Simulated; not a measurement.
Single-point calculation of C₂HClFIn

C₂HClFIn, SMILES C#[C][In]([F])[Cl], computed with PBE0/def2-SVP, RKS, dispersion D4, core potentials def2-SVP.

The geometry was optimised with PBE0/def2-SVP.

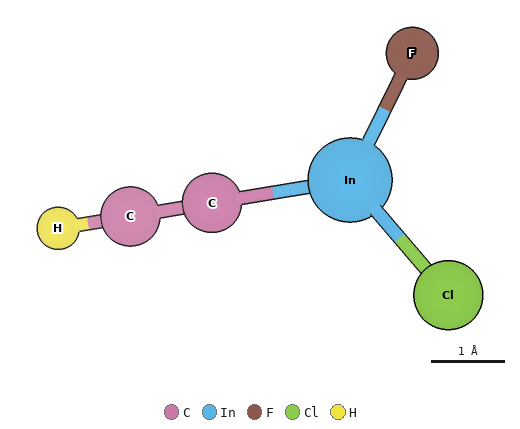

**Figure 1.** The input geometry (ball-and-stick view, seen at a tilt). Sticks mark near contacts.

### The input
```yaml
crystal:
  periodic: [false, false, false]
  atoms:
    - {symbol: C, position_ang: [1.097236, 0.347191, 1.709426]}
    - {symbol: C, position_ang: [0.441142, 0.123232, 0.708957]}
    - {symbol: In, position_ang: [-0.668578, -0.252618, -0.987586]}
    - {symbol: F, position_ang: [-1.796374, -1.832684, -1.134353]}
    - {symbol: Cl, position_ang: [-0.749818, 1.072346, -2.892474]}
    - {symbol: H, position_ang: [1.676491, 0.542533, 2.596130]}
basis:
  gaussian:
    orbitals: def2-SVP
hamiltonian:
  xc: {name: PBE0}
  dispersion: d4
```

Launch command:
```bash
dft run molecule.yaml --threads 1 --pin off --max-ram 3480MiB --events-out events.jsonl --progress --plain --runs-dir runs
```

### Output
```
Functional definition: PBE0
  name "PBE0"
  parameter a = 0.25
  parameter kappa = 0.804
  parameter beta = 0.06672455060314922
  exchange = (1 - a)*pbe_x(kappa = kappa, mu = beta*pi^2/3) + a*exact_x
  correlation = pbe_c(beta = beta)
967 factors; integrals over basis functions are off by at most 1.2e-3 eV
mean field evaluation 1: about -22479.9158 eV, gradient 5.3e1 eV
mean field evaluation 2: about -22468.8407 eV, gradient 9.5e1 eV
mean field evaluation 4: about -22486.2617 eV, gradient 5.1e0 eV
mean field evaluation 8: about -22486.4438 eV, gradient 7.6e-1 eV
mean field evaluation 16: about -22486.4454 eV, gradient 5.8e-5 eV
mean field -22486.44544898 eV, -826.3616283897 hartree, gradient 8.1e-6 eV, S^2 0.000000; 0 other end points of the search recorded, 0 dependent functions left out
reference -22486.44548526 eV, -826.3616297231 hartree; 30, 30 occupied and 61, 61 virtual orbitals, 967 factors
Total energy: -22486.56286166 eV, -826.3659432263 hartree
```

### Key numbers

| quantity | value |
| --- | --- |
| outcome | converged |
| total energy | −826.365943 hartree |
| SCF energy | −826.361630 hartree |
| dispersion energy | −0.004314 hartree |
| basis functions | 91 |
| SCF solution under orbital rotations | stable |
| hardware | 1 thread of Arm Neoverse V2, 112 GiB of memory available, shared host |
| wall time | 3.6 s |
| peak memory | 0.18 GiB |
